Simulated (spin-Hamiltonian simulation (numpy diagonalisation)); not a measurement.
# EPR spectrum of a silicon-centred radical

This powder spectrum is simulated, not measured: a spin Hamiltonian for a silicon-centred radical with chosen parameters was diagonalised for many field directions at 9.4 GHz.

| parameter | value |
| --- | --- |
| electron spin S | 1/2 |
| g along x, y, z | 2.0086, 2.0086, 2.0015 |
| A(²⁹Si) along x, y, z (MHz) | −557, −557, −758 |
| isotopes | natural (4.7 % ²⁹Si) |
| microwave frequency (GHz) | 9.4 |
| line width, peak to peak (mT) | 0.17 |

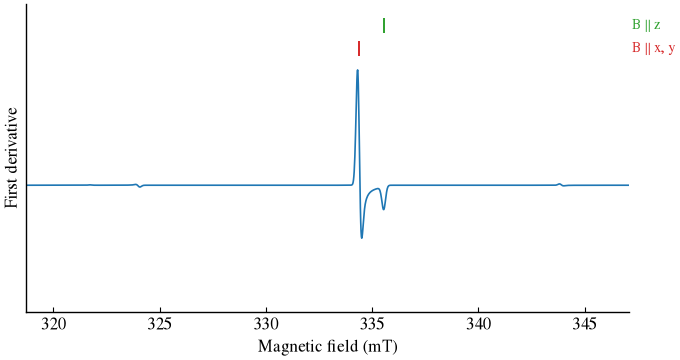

The marks above the curve show where single crystallites absorb with the field along the named axis, hyperfine splitting left out.

## Exercises

1. Where does the main signal, that of atoms without a nuclear spin, begin and end, and which g values belong to these fields?

## Answers

1. Apart from the line width, near 334.4 and 335.6 mT. With g = hν/(μ_B B) = 71.448 × ν (GHz) / B (mT) these are g = 2.009 and 2.002.
